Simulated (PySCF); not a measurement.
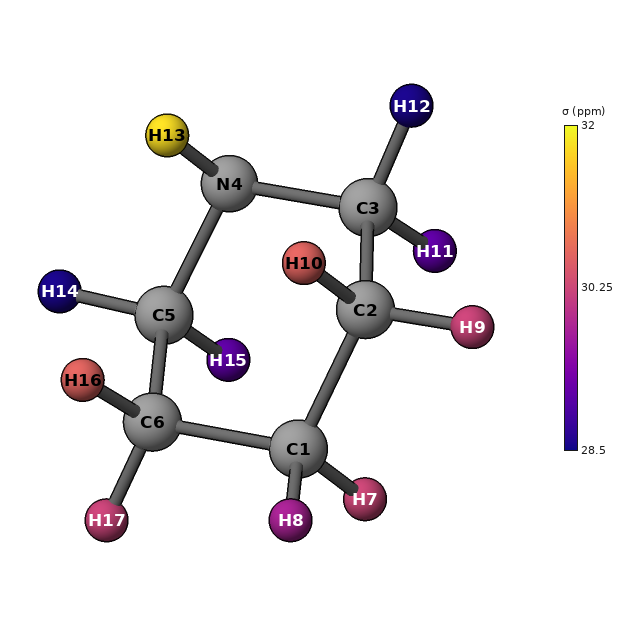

Atoms are coloured by their isotropic NMR shieldings (H only, the others grey). The geometry was computed by an optimisation with GFN2-xTB. No frequency run is at hand to confirm it as a minimum. Method: GIAO PBE0/pcSseg-1 NMR shielding, non-relativistic, gas phase (PySCF 2.14.0).

Give the isotropic NMR shieldings of the H atoms atom by atom.

```
atom  σ (ppm)
  H7    30.26
  H8    29.82
  H9    30.23
 H10    30.62
 H11    29.12
 H12    28.58
 H13    31.77
 H14    28.57
 H15    29.11
 H16    30.62
 H17    30.23
```

Run time: the PBE0/pcSseg-1 NMR shielding run behind this (17 atoms in its input) took 19 s of wall time on one thread (processor not recorded).
